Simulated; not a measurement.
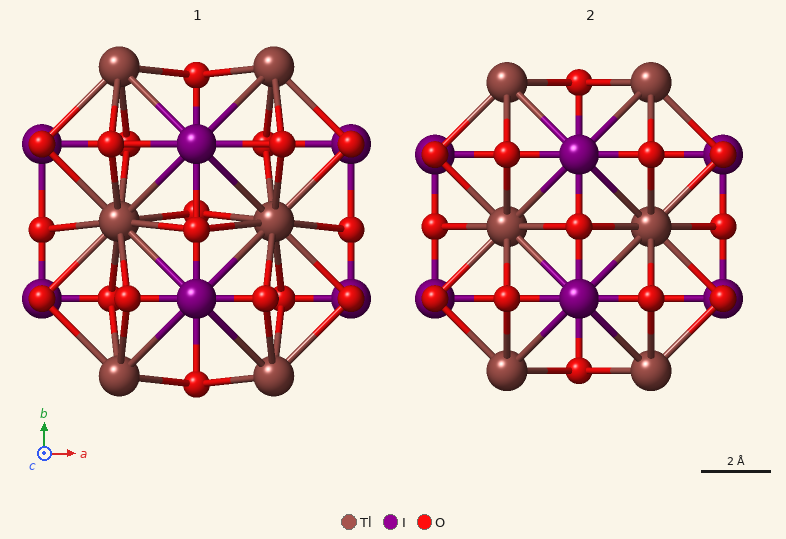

Two geometries of a crystal of TlIO₃ (built on the CsInF3-225 type type), drawn at one scale. One is the start of a relaxation, the other its converged end. A ball-and-stick model of the atoms within 5.8 Å of the atom that moves most (axes of the conventional cell (4 times the calculation's cell)), seen along the c axis. Lengths and directions refer to the drawn axes.

Theory: DFT, PBEsol, plane waves, PAW. Set-up: plane-wave cutoff 420 eV; k-point mesh 4 × 4 × 4; occupations fermi dirac; smearing width 0.03 eV; no spin polarisation; cell and atoms relaxed; force threshold 0.01 eV/Å; at most 120 steps.

### Which one is relaxed?

Structure 2 is the relaxed one. The energy falls by 236 meV per atom in 5 accepted moves (7 points after the start). Largest force component: 0.39 eV/Å at the start, 0.00067 eV/Å at the end. The pressure goes from −10.48 to 0.00 GPa. The SCF was repeated twice at an unchanged geometry on a basis and grid sized afresh for the cell, which shifted the energy by 3.8 meV per atom at most. The largest moves relative to the cell, 0.23 Å, are those of O atoms. Tl and I stay in place. Cell: a = b = c 9.006 → 8.395 Å (−6.8 %). Volume −19.0 %. Some distances before and after: I–O 2.495 → 2.099 Å, I–Tl 3.900 → 3.635 Å, O–Tl 3.194 → 2.968 Å, I–O 2.008 → 2.099 Å. The space group (tolerance 0.01 Å) goes from Fm-3m (No. 225) to Pm-3m (No. 221). Cost: 14 s on 4 threads of Arm Neoverse V1, with other jobs on the host, peak memory 0.64 GiB.
